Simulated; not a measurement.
# MgSi8: one candidate of a structure search, part 2 of 3

Where does this trial cell of MgSi8 go when cell and atoms are let free?

DFT PBE, scalar-relativistic, plane waves, PAW. Earlier steps stand in the parts before.

## Step 3: A loose first relaxation

Input file input.yaml:

```yaml
crystal:
  lattice:
    - [6.18316796, 0.0, 0.0]
    - [0.0, 6.18316796, 0.0]
    - [0.0, 0.0, 4.97664351]
  atoms:
    - { symbol: Mg, position: [0.0, 0.0, 0.0] }
    - { symbol: Si, position: [0.5, 0.0, 0.78742072] }
    - { symbol: Si, position: [0.0, 0.5, 0.78742072] }
    - { symbol: Si, position: [0.24225281, 0.0, 0.5] }
    - { symbol: Si, position: [0.75774719, 0.0, 0.5] }
    - { symbol: Si, position: [0.0, 0.24225281, 0.5] }
    - { symbol: Si, position: [0.0, 0.75774719, 0.5] }
    - { symbol: Si, position: [0.5, 0.0, 0.21257928] }
    - { symbol: Si, position: [0.0, 0.5, 0.21257928] }
basis:
  ecutwfc: 420
kpoints:
  mp_grid: { grid: [4, 4, 4] }
hamiltonian:
  xc: pbe
scf:
  occupations: { method: gaussian, width: 0.1 }
  lower_state_search: "off"
output:
  forces: true
  stress: true
  eigenvalues: true
relax:
  adjacent_minimum: "off"
  f_tol: 0.04
  max_steps: 70
  cell: { stress_tol: 0.4 }
```

The run is started by

```console
$ dft run input.yaml --threads 1 --pin off --max-ram 2560MiB --backend cpu --events-out ev --progress --plain --runs-dir out
```

Standard output:

```text
Warning: RAYON_NUM_THREADS=1 ignored (pool sized by the plan → 1); use --threads N
Engine: dft, x86_64-unknown-linux-gnu
Pseudopotentials: kind: paw
Pseudopotential: Mg, paw, valence charge 10, recommended cutoff 420 eV (normal), Mg.paw
Pseudopotential: Si, paw, valence charge 4, recommended cutoff 420 eV (normal), Si.paw
Functional definition: PBE
  parameter kappa = 0.804
  parameter beta = 0.06672455060314922
  exchange = pbe_x(kappa = kappa, mu = beta*pi^2/3)
  correlation = pbe_c(beta = beta)
Crystal: 9 atoms, lattice volume = 190.265 Å³
Basis set: ecut = 420 eV, 3749 PW (Γ), exchange–correlation on 90×90×72 points (8 copies of the dense FFT grid, shifted against one another)
Bands: 30, of which v1, the nominal top of the filled ones, is band 21 counted from 1 (20 counted from 0)
Symmetry: 16 space group operations
Space group: P4/mmm (ITA 123), of the structure as read, at distance tolerance 5.8e-5 Å
k-points: 18 of 64
Non-local potential: Mg, projectors of the file, l = 0: 3, l = 1: 2, l = 2: 1
Non-local potential: Si, projectors of the file, l = 0: 2, l = 1: 2, l = 2: 2
PAW form: soft (Blöchl's): semilocal exchange-correlation on the pseudo side does not see the compensation charge
PAW one-centre angular grid: Mg, 110 points (default); XC on 64 Gauss nodes
PAW one-centre angular grid: Si, 110 points (default); XC on 64 Gauss nodes
Initial density: superposition of atomic densities (neutral atoms: chi_scale 0, normalization atom), corrected by the library's trained network
Initial wavefunctions: pseudopotential atomic-orbital guess
Functional: x = pbe(κ = 0.804, μ = 0.2195149727645171), c = pbe(β = 0.06672455060314922)
SCF iter   1: F=—  HF=-7001.650778 eV  |F-HF|=—  |Δ(HF+E_count)|=         —  Δρ=3.85e-3  dr2=4.25e-2  ethr=1.77e-3  ⟨swp⟩=9.2  Hψ=3318  notcnv=0
preconditioner: auto → LDOS  [metal: Δε(μ)=0.037 eV  Ē_g=7.994 eV  σ=0.100 eV  W_gap=0.20  n_scr=30 (ndim 8)  ℏωp=15.7 eV  f_vac=0.078  D(μ)=1.68/eV (n_scr^D=6)  β→1.0]
SCF iter   2: F=—  HF=-7001.646195 eV  |F-HF|=—  |Δ(HF+E_count)|=   4.58e-3  Δρ=1.55e-3  dr2=1.17e-2  ethr=1.01e-4  ⟨swp⟩=2.4  Hψ=1061  notcnv=0  defer=14
SCF iter   3: F=—  HF=-7001.643543 eV  |F-HF|=—  |Δ(HF+E_count)|=   2.65e-3  Δρ=6.44e-4  dr2=2.48e-3  ethr=2.79e-5  ⟨swp⟩=2.5  Hψ=845  notcnv=0  defer=14
SCF iter   4: F=—  HF=-7001.642874 eV  |F-HF|=—  |Δ(HF+E_count)|=   6.69e-4  Δρ=1.11e-4  dr2=5.51e-5  ethr=5.90e-6  ⟨swp⟩=2.0  Hψ=702  notcnv=0  defer=14
SCF iter   5: F=—  HF=-7001.642789 eV  |F-HF|=—  |Δ(HF+E_count)|=   8.57e-5  Δρ=2.53e-5  dr2=1.31e-6  ethr=1.31e-7  ⟨swp⟩=2.2  Hψ=832  notcnv=0  defer=11
SCF iter   6: F=—  HF=-7001.642789 eV  |F-HF|=—  |Δ(HF+E_count)|=   3.11e-7  Δρ=1.04e-5  dr2=3.09e-7  ethr=2.38e-10  ⟨swp⟩=13.1  Hψ=3219  notcnv=0
SCF iter   7: F=-7001.642789 eV  HF=-7001.642789 eV  |F-HF|=7.11e-9  |Δ(HF+E_count)|=   1.00e-7  Δρ=2.42e-6  dr2=8.52e-9  ethr=2.38e-10  ⟨swp⟩=5.1  Hψ=1974  notcnv=0
SCF 1 converged in 7 iterations: F = -7001.642789 eV  dr2 = 8.52e-9
relax step   1: F+E_penalty+E_count = -7001.64278879 eV  Δ(F+E_penalty+E_count) = +0.000e0 eV  max|allowed force component| = 1.829e0 eV/Å  Δτ_max = 0.0000 Å  P = +26.147 GPa  Ω = 190.265 Å³  (7 SCF iters, dr2 threshold 1.00e-7 eV, accepted)
Crystal: 9 atoms, lattice volume = 217.584 Å³
Basis set: ecut = 420 eV, 4245 PW (Γ), exchange–correlation on 90×90×72 points (8 copies of the dense FFT grid, shifted against one another)
Initial density: handed on by an earlier stage of this run
Initial wavefunctions: those handed on with the density
iter 1 solved again at ethr=1.58e-3 eV; its pass at ethr=3.10e-3 eV (dr2=6.64e-1 eV) is discarded
SCF iter   1: F=—  HF=-7004.949104 eV  |F-HF|=—  |Δ(HF+E_count)|=         —  Δρ=9.81e-3  dr2=6.76e-1  ethr=1.58e-3  ⟨swp⟩=1.1  Hψ=3170  notcnv=0
preconditioner: auto → LDOS  [insulator: Δε(μ)=0.112 eV  Ē_g=7.462 eV  σ=0.100 eV  W_gap=0.53  n_scr=30 (ndim 8)  ℏωp=14.7 eV  f_vac=0.113  D(μ)=1.17/eV (n_scr^D=4)  ε∞_Penn≈4.9  β→1.0]
SCF iter   2: F=—  HF=-7004.903501 eV  |F-HF|=—  |Δ(HF+E_count)|=   4.56e-2  Δρ=8.31e-3  dr2=6.41e-1  ethr=1.58e-3  ⟨swp⟩=3.9  Hψ=1221  notcnv=0  defer=3
SCF iter   3: F=—  HF=-7004.730526 eV  |F-HF|=—  |Δ(HF+E_count)|=   1.73e-1  Δρ=8.21e-4  dr2=3.63e-3  ethr=1.53e-3  ⟨swp⟩=3.3  Hψ=1047  notcnv=0  defer=48
SCF iter   4: F=—  HF=-7004.730402 eV  |F-HF|=—  |Δ(HF+E_count)|=   1.24e-4  Δρ=2.92e-4  dr2=3.96e-4  ethr=8.65e-6  ⟨swp⟩=2.0  Hψ=791  notcnv=0  defer=48
SCF iter   5: F=—  HF=-7004.730366 eV  |F-HF|=—  |Δ(HF+E_count)|=   3.57e-5  Δρ=1.59e-4  dr2=1.95e-4  ethr=9.42e-7  ⟨swp⟩=2.1  Hψ=829  notcnv=0  defer=48
SCF iter   6: F=—  HF=-7004.730318 eV  |F-HF|=—  |Δ(HF+E_count)|=   4.82e-5  Δρ=3.37e-5  dr2=3.17e-6  ethr=4.65e-7  ⟨swp⟩=2.1  Hψ=727  notcnv=0  defer=48
SCF iter   7: F=-7004.730318 eV  HF=-7004.730318 eV  |F-HF|=2.58e-8  |Δ(HF+E_count)|=   1.42e-7  Δρ=8.16e-6  dr2=1.92e-7  ethr=2.14e-9  ⟨swp⟩=13.0  Hψ=3089  notcnv=0
SCF 2 converged in 7 iterations: F = -7004.730318 eV  dr2 = 1.92e-7
relax step   2: F+E_penalty+E_count = -7004.73031764 eV  Δ(F+E_penalty+E_count) = -3.088e0 eV  max|allowed force component| = 7.302e-1 eV/Å  Δτ_max = 0.0201 Å  P = +9.889 GPa  Ω = 217.584 Å³  energy of the carried Pulay correction = -3.665e-3 eV  (7 SCF iters, dr2 threshold 9.00e-7 eV, accepted)
Crystal: 9 atoms, lattice volume = 239.751 Å³
Basis set: ecut = 420 eV, 4689 PW (Γ), exchange–correlation on 90×90×72 points (8 copies of the dense FFT grid, shifted against one another)
iter 1 solved again at ethr=4.96e-4 eV; its pass at ethr=3.10e-3 eV (dr2=2.08e-1 eV) is discarded
SCF iter   1: F=—  HF=-7005.651154 eV  |F-HF|=—  |Δ(HF+E_count)|=         —  Δρ=5.63e-3  dr2=2.13e-1  ethr=4.96e-4  ⟨swp⟩=1.0  Hψ=3102  notcnv=0
preconditioner: auto → LDOS  [metal: Δε(μ)=0.010 eV  Ē_g=7.210 eV  σ=0.100 eV  W_gap=0.05  n_scr=30 (ndim 8)  ℏωp=14.0 eV  f_vac=0.123  D(μ)=1.77/eV (n_scr^D=4)  β→1.0]
SCF iter   2: F=—  HF=-7005.614854 eV  |F-HF|=—  |Δ(HF+E_count)|=   3.63e-2  Δρ=3.71e-3  dr2=1.36e-1  ethr=4.96e-4  ⟨swp⟩=3.2  Hψ=1188  notcnv=0
SCF iter   3: F=—  HF=-7005.580427 eV  |F-HF|=—  |Δ(HF+E_count)|=   3.44e-2  Δρ=6.49e-4  dr2=3.48e-3  ethr=3.25e-4  ⟨swp⟩=2.3  Hψ=965  notcnv=0  defer=25
SCF iter   4: F=—  HF=-7005.579687 eV  |F-HF|=—  |Δ(HF+E_count)|=   7.40e-4  Δρ=1.84e-4  dr2=1.91e-4  ethr=8.28e-6  ⟨swp⟩=2.0  Hψ=752  notcnv=0  defer=25
SCF iter   5: F=—  HF=-7005.579769 eV  |F-HF|=—  |Δ(HF+E_count)|=   8.19e-5  Δρ=9.55e-5  dr2=7.98e-5  ethr=4.55e-7  ⟨swp⟩=2.0  Hψ=800  notcnv=0  defer=25
SCF iter   6: F=—  HF=-7005.579750 eV  |F-HF|=—  |Δ(HF+E_count)|=   1.92e-5  Δρ=2.46e-5  dr2=2.06e-6  ethr=1.90e-7  ⟨swp⟩=2.0  Hψ=719  notcnv=0  defer=25
SCF iter   7: F=-7005.579750 eV  HF=-7005.579750 eV  |F-HF|=2.47e-8  |Δ(HF+E_count)|=   8.64e-8  Δρ=5.76e-6  dr2=9.28e-8  ethr=2.14e-9  ⟨swp⟩=11.6  Hψ=2880  notcnv=0
SCF 3 converged in 7 iterations: F = -7005.579750 eV  dr2 = 9.28e-8
relax step   3: F+E_penalty+E_count = -7005.57974987 eV  Δ(F+E_penalty+E_count) = -8.494e-1 eV  max|allowed force component| = 1.454e-1 eV/Å  Δτ_max = 0.0063 Å  P = +2.638 GPa  Ω = 239.751 Å³  energy of the carried Pulay correction = -6.299e-3 eV  (7 SCF iters, dr2 threshold 9.00e-7 eV, accepted)
Crystal: 9 atoms, lattice volume = 255.004 Å³
Basis set: ecut = 420 eV, 4973 PW (Γ), exchange–correlation on 90×90×72 points (8 copies of the dense FFT grid, shifted against one another)
iter 1 solved again at ethr=1.65e-4 eV; its pass at ethr=3.10e-3 eV (dr2=6.93e-2 eV) is discarded
SCF iter   1: F=—  HF=-7005.698800 eV  |F-HF|=—  |Δ(HF+E_count)|=         —  Δρ=3.51e-3  dr2=7.10e-2  ethr=1.65e-4  ⟨swp⟩=1.0  Hψ=3121  notcnv=0
preconditioner: auto → LDOS  [metal: Δε(μ)=0.063 eV  Ē_g=7.056 eV  σ=0.100 eV  W_gap=0.34  n_scr=38 (ndim 8)  ℏωp=13.6 eV  f_vac=0.132  D(μ)=2.09/eV (n_scr^D=6)  β→1.0]
SCF iter   2: F=—  HF=-7005.685990 eV  |F-HF|=—  |Δ(HF+E_count)|=   1.28e-2  Δρ=1.96e-3  dr2=4.42e-2  ethr=1.65e-4  ⟨swp⟩=2.7  Hψ=1035  notcnv=0
SCF iter   3: F=—  HF=-7005.675772 eV  |F-HF|=—  |Δ(HF+E_count)|=   1.02e-2  Δρ=4.41e-4  dr2=1.52e-3  ethr=1.05e-4  ⟨swp⟩=2.0  Hψ=773  notcnv=0
SCF iter   4: F=—  HF=-7005.675443 eV  |F-HF|=—  |Δ(HF+E_count)|=   3.29e-4  Δρ=1.20e-4  dr2=1.21e-4  ethr=3.62e-6  ⟨swp⟩=2.1  Hψ=818  notcnv=0
SCF iter   5: F=—  HF=-7005.675571 eV  |F-HF|=—  |Δ(HF+E_count)|=   1.28e-4  Δρ=4.80e-5  dr2=1.50e-5  ethr=2.87e-7  ⟨swp⟩=2.0  Hψ=741  notcnv=0
SCF iter   6: F=—  HF=-7005.675566 eV  |F-HF|=—  |Δ(HF+E_count)|=   4.19e-6  Δρ=1.63e-5  dr2=1.76e-6  ethr=3.57e-8  ⟨swp⟩=2.0  Hψ=775  notcnv=0
SCF iter   7: F=-7005.675566 eV  HF=-7005.675566 eV  |F-HF|=2.18e-8  |Δ(HF+E_count)|=   1.71e-7  Δρ=3.81e-6  dr2=4.65e-8  ethr=2.14e-9  ⟨swp⟩=9.7  Hψ=2722  notcnv=0
SCF 4 converged in 7 iterations: F = -7005.675566 eV  dr2 = 4.65e-8
relax step   4: F+E_penalty+E_count = -7005.67556622 eV  Δ(F+E_penalty+E_count) = -9.582e-2 eV  max|allowed force component| = 7.320e-3 eV/Å  Δτ_max = 0.0097 Å  P = -0.610 GPa  Ω = 255.004 Å³  energy of the carried Pulay correction = -7.962e-3 eV  (7 SCF iters, dr2 threshold 9.00e-7 eV, accepted)
Crystal: 9 atoms, lattice volume = 251.798 Å³
Basis set: ecut = 420 eV, 4941 PW (Γ), exchange–correlation on 90×90×72 points (8 copies of the dense FFT grid, shifted against one another)
iter 1 solved again at ethr=6.21e-6 eV; its pass at ethr=3.10e-3 eV (dr2=2.61e-3 eV) is discarded
SCF iter   1: F=—  HF=-7005.683183 eV  |F-HF|=—  |Δ(HF+E_count)|=         —  Δρ=7.71e-4  dr2=2.76e-3  ethr=6.21e-6  ⟨swp⟩=2.2  Hψ=2928  notcnv=0
preconditioner: auto → LDOS  [metal: Δε(μ)=0.051 eV  Ē_g=7.129 eV  σ=0.100 eV  W_gap=0.28  n_scr=30 (ndim 8)  ℏωp=13.6 eV  f_vac=0.122  D(μ)=1.98/eV (n_scr^D=4)  β→1.0]
SCF iter   2: F=—  HF=-7005.682469 eV  |F-HF|=—  |Δ(HF+E_count)|=   7.14e-4  Δρ=2.92e-4  dr2=8.00e-4  ethr=6.21e-6  ⟨swp⟩=2.0  Hψ=841  notcnv=0
SCF iter   3: F=—  HF=-7005.682456 eV  |F-HF|=—  |Δ(HF+E_count)|=   1.32e-5  Δρ=1.05e-4  dr2=1.02e-4  ethr=1.91e-6  ⟨swp⟩=2.0  Hψ=776  notcnv=0
SCF iter   4: F=—  HF=-7005.682431 eV  |F-HF|=—  |Δ(HF+E_count)|=   2.49e-5  Δρ=2.47e-5  dr2=3.99e-6  ethr=2.43e-7  ⟨swp⟩=2.0  Hψ=746  notcnv=0
SCF iter   5: F=-7005.682430 eV  HF=-7005.682430 eV  |F-HF|=3.36e-7  |Δ(HF+E_count)|=   9.83e-7  Δρ=8.02e-6  dr2=4.98e-7  ethr=2.14e-9  ⟨swp⟩=7.9  Hψ=2735  notcnv=0
SCF 5 converged in 5 iterations: F = -7005.682430 eV  dr2 = 4.98e-7
relax step   5: F+E_penalty+E_count = -7005.68242980 eV  Δ(F+E_penalty+E_count) = -6.864e-3 eV  max|allowed force component| = 2.241e-2 eV/Å  Δτ_max = 0.0043 Å  P = +0.004 GPa  Ω = 251.798 Å³  energy of the carried Pulay correction = -7.622e-3 eV  (5 SCF iters, dr2 threshold 9.00e-7 eV, accepted)
Basis set: ecut = 420 eV, 4941 PW (Γ), exchange–correlation on 96×96×72 points (8 copies of the dense FFT grid, shifted against one another)
Initial wavefunctions: pseudopotential atomic-orbital guess (no wavefunctions were taken with the density)
iter 1 solved again at ethr=5.03e-7 eV; its pass at ethr=3.10e-3 eV (dr2=2.11e-4 eV) is discarded
SCF iter   1: F=—  HF=-7005.718698 eV  |F-HF|=—  |Δ(HF+E_count)|=         —  Δρ=3.02e-4  dr2=2.48e-5  ethr=5.03e-7  ⟨swp⟩=4.1  Hψ=4644  notcnv=0
preconditioner: auto → LDOS  [metal: Δε(μ)=0.059 eV  Ē_g=7.124 eV  σ=0.100 eV  W_gap=0.32  n_scr=30 (ndim 8)  ℏωp=13.6 eV  f_vac=0.122  D(μ)=1.98/eV (n_scr^D=4)  β→1.0]
SCF iter   2: F=—  HF=-7005.719320 eV  |F-HF|=—  |Δ(HF+E_count)|=   6.22e-4  Δρ=2.46e-5  dr2=1.15e-6  ethr=5.90e-8  ⟨swp⟩=2.0  Hψ=921  notcnv=0
SCF iter   3: F=—  HF=-7005.719378 eV  |F-HF|=—  |Δ(HF+E_count)|=   5.85e-5  Δρ=1.08e-5  dr2=3.95e-7  ethr=2.74e-9  ⟨swp⟩=2.0  Hψ=921  notcnv=0
SCF iter   4: F=—  HF=-7005.719378 eV  |F-HF|=—  |Δ(HF+E_count)|=   1.29e-7  Δρ=4.62e-6  dr2=2.04e-8  ethr=9.41e-10  ⟨swp⟩=2.3  Hψ=879  notcnv=0
SCF iter   5: F=-7005.719378 eV  HF=-7005.719378 eV  |F-HF|=1.51e-9  |Δ(HF+E_count)|=   1.62e-8  Δρ=1.05e-6  dr2=2.88e-9  ethr=1.37e-11  ⟨swp⟩=9.6  Hψ=2553  notcnv=0
SCF 6 converged in 5 iterations: F = -7005.719378 eV  dr2 = 2.88e-9
relax step   6: F+E_penalty+E_count = -7005.71937816 eV  Δ(F+E_penalty+E_count) = -3.695e-2 eV  max|allowed force component| = 2.323e-2 eV/Å  Δτ_max = 0.0000 Å  P = +0.165 GPa  Ω = 251.798 Å³  stress off target by 1.69e-1 GPa  SCF on the basis re-selected at this cell (its energy is not comparable with the rows above)  (5 SCF iters)
basis re-selected at this cell: Δ(F+E_penalty+E_count) = -3.695e-2 eV, ΔP = +0.161 GPa vs the last step (what re-selecting the basis moved, of the pressure what is left beyond the Pulay correction that the steps carried, after the strain that the cell walked since its last selection, with what the two solves' SCF thresholds leave and, on support functions, any second-order correction that the steps lacked; it is no measure of the basis error at this ecutwfc). The dense FFT grid was sized anew with the basis: this SCF ran on 48×48×36 points, the steps before it on 45×45×36, so part of this shift can come from that change (see relax.cell in the input reference). This SCF's stress stands 1.69e-1 GPa from its target on what of the cell is left free (relax.cell.stress_tol is 4.00e-1 GPa) and its largest allowed force component is 2.32e-2 eV/Å (relax.f_tol is 4.00e-2 eV/Å): within both
SCF converged after 5 iterations
Free energy (F): -7005.719378 eV
Harris-Foulkes:  -7005.719378 eV  (|F-HF|=1.51e-9)
Internal energy: -7005.709478 eV  (E = F + TS)
E sigma→0 (E₀):  -7005.714428 eV
Entropy (-TS):   -0.009900 eV (-1.100 meV/atom)
Fermi energy:    3.241620 eV
--- Per-component energies (eV) ---
  E_band       = -444.395199
  E_kinetic    = 392.383231
  E_local      = -2836.558129  (includes V_loc(G=0)·N_el)
  E_nonlocal   = 303.843455
  E_hartree    = 1075.275748
  E_xc         = -466.154645
  E_vxc        = -405.329499  (∫ρ·V_xc dr)
  E_paw        = -4394.777061  (= ΣΔE_a)
  E_vpaw       = -49.285558  (= ΣTr[D̂ρ^β])
  E_aug_tail   = 0.000048  (compensation charges beyond the density's cutoff)
  E_ewald      = -1079.722126
  E_smearing   = -0.009900  (= −TS)
  E_closure    = 0.000000  (closes the sum)
  Σ components = -7005.719378   (vs F -7005.719378, Δ=0.00e0)
--- Forces (eV/Å), atoms counted from 1 ---
  atom   1  Mg    -0.00000000     0.00000000     0.00000000
  atom   2  Si     0.00000000     0.00000000    -0.02323422
  atom   3  Si     0.00000000     0.00000000    -0.02323422
  atom   4  Si    -0.01576944     0.00000000    -0.00000000
  atom   5  Si     0.01576944     0.00000000     0.00000000
  atom   6  Si    -0.00000000    -0.01576944    -0.00000000
  atom   7  Si     0.00000000     0.01576944     0.00000000
  atom   8  Si    -0.00000000     0.00000000     0.02323422
  atom   9  Si     0.00000000     0.00000000     0.02323422
  max |Σ_I F_I| component: 1.04e-17 eV/Å
--- Stress (GPa, compression-positive) ---
        0.168598       0.000000      -0.000000
        0.000000       0.168598       0.000000
       -0.000000       0.000000       0.159103
  P = ⅓ Tr σ = 0.1654 GPa (1.654 kbar)
--- Band table (eV; the first three rows and the last of 18) ---
  k-point 0: bands = ["-73.6488", "-40.4175", "-40.4175", "-40.3857", "-8.4056", "-7.0210", "-5.0665", "-4.7295", "-4.7295", "-2.6644", "-2.1533", "-1.9690", "-1.8806", "0.6239", "0.9328", "0.9328", "0.9973", "0.9973", "2.1520", "2.1736", "2.1736", "3.1718", "4.3797", "4.3797", "4.9846", "5.6334", "5.6334", "5.7204", "6.7375", "6.7375"]
  k-point 1: bands = ["-73.6488", "-40.4174", "-40.4174", "-40.3857", "-8.2265", "-6.7224", "-5.2887", "-4.6385", "-4.6385", "-4.1039", "-3.8041", "-0.4266", "0.0687", "0.0687", "0.5116", "0.6795", "1.1921", "1.1921", "1.4208", "2.6340", "2.6340", "4.2170", "4.2170", "5.1143", "5.1307", "5.5914", "5.5914", "5.9248", "6.9346", "7.0693"]
  k-point 2: bands = ["-73.6488", "-40.4174", "-40.4174", "-40.3857", "-7.9927", "-6.1003", "-5.7212", "-5.3286", "-4.5373", "-4.5373", "-4.0481", "-0.4932", "-0.4932", "-0.4091", "0.7383", "1.5433", "1.5433", "2.4228", "2.7121", "2.7121", "2.9301", "3.4279", "3.4279", "4.9849", "5.0306", "5.9602", "6.1056", "6.4714", "7.1106", "7.1106"]
  k-point 17: bands = ["-73.6488", "-40.4174", "-40.4174", "-40.3857", "-7.2045", "-6.7283", "-6.7283", "-5.4888", "-5.4888", "-2.2177", "-2.1997", "-1.2012", "-1.2012", "-0.1759", "-0.1733", "0.6836", "1.7329", "1.7329", "1.9244", "3.2203", "3.3022", "3.7974", "4.6878", "4.6878", "5.1552", "5.4962", "5.4962", "5.8508", "5.8508", "6.2333"]
--- Relaxed structure (5 steps of the walk, 5 accepted, 1 SCFs on fresh bases) ---
  F+E_penalty+E_count = -7005.71937816 eV   max|allowed force component| = 2.323e-2 eV/Å   (the final SCF, on the basis selected at the relaxed cell)
  cell:  # Å, volume = 251.7981 Å³
    - [6.915132609405286, -5.383177137323653e-33, 0.0]
    - [-5.383177137323653e-33, 6.915132609405286, 0.0]
    - [0.0, 0.0, 5.2656440969097495]
  atoms:
    - { symbol: Mg, position: [7.793215958761988e-20, 6.234572767009606e-20, 7.746066299465035e-20] }
    - { symbol: Si, position: [0.5, 6.234572767009612e-20, 0.7905743093707162] }
    - { symbol: Si, position: [7.793215958762009e-20, 0.5, 0.7905743093707162] }
    - { symbol: Si, position: [0.24402763100494698, 6.234572767009612e-20, 0.5000000000000001] }
    - { symbol: Si, position: [0.7559723689950527, 6.234572767009612e-20, 0.5000000000000001] }
    - { symbol: Si, position: [7.793215958762026e-20, 0.24402763100494698, 0.5000000000000001] }
    - { symbol: Si, position: [7.793215958762023e-20, 0.7559723689950527, 0.5000000000000001] }
    - { symbol: Si, position: [0.5, 6.234572767009612e-20, 0.20942569062928396] }
    - { symbol: Si, position: [7.793215958762007e-20, 0.5, 0.20942569062928396] }
```

Run time: 25 s. Hardware: 1 thread of Intel Xeon 6975P-C (Granite Rapids), shared host; peak memory 0.55 GiB.

The steps of the relaxation:

| step | E - E(step 1) (eV/cell) | largest force component (eV/Å) | pressure (GPa) | volume (Å³) |
| --- | --- | --- | --- | --- |
| 1 | 0.0000 | 1.8288 | 26.15 | 190.26 |
| 2 | -3.0875 | 0.7302 | 9.89 | 217.58 |
| 3 | -3.9370 | 0.1454 | 2.64 | 239.75 |
| 4 | -4.0328 | 0.0073 | -0.61 | 255.00 |
| 5 | -4.0396 | 0.0224 | 0.00 | 251.80 |
| 6 | -4.0766 | 0.0232 | 0.17 | 251.80 |

Step 1 is the start. Step 6 repeats the geometry before it on a plane-wave basis chosen anew for that cell, so its energy need not be comparable with the rows above.

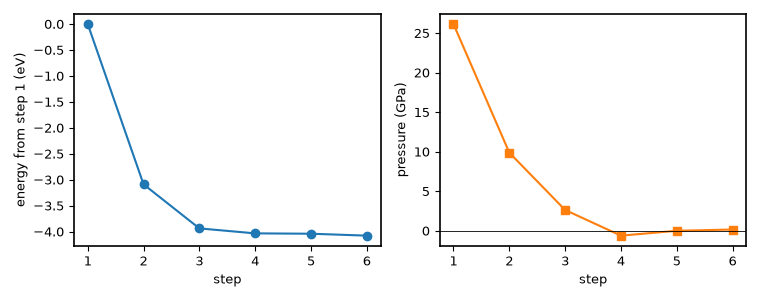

Energy and pressure along the relaxation.

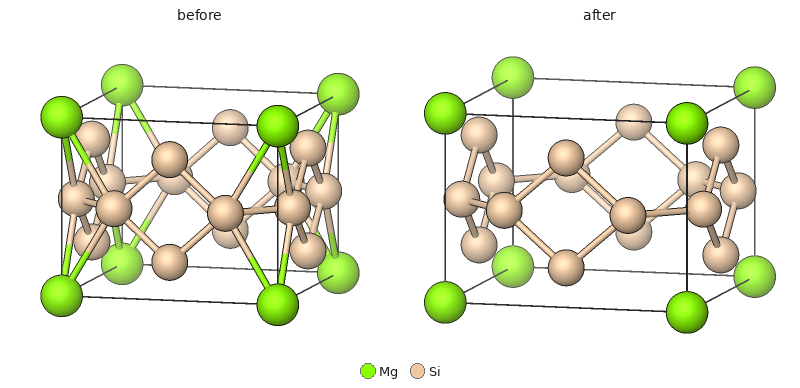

The structure before (left) and after (right) the relaxation, drawn at the same scale.

|  | before | after | change |
| --- | --- | --- | --- |
| a (Å) | 6.183 | 6.915 | +11.8 % |
| b (Å) | 6.183 | 6.915 | +11.8 % |
| c (Å) | 4.977 | 5.266 | +5.8 % |
| volume (Å³/atom) | 21.14 | 27.98 | +32.3 % |
| shortest distance (Å) | 2.116 | 2.206 | +4.2 % |
| space group (0.01 Å) | P4/mmm | P4/mmm | same |

Forces and stress were held to the start's 16 operations: a distortion of lower symmetry was not tested.

[end of part 2 of 3]
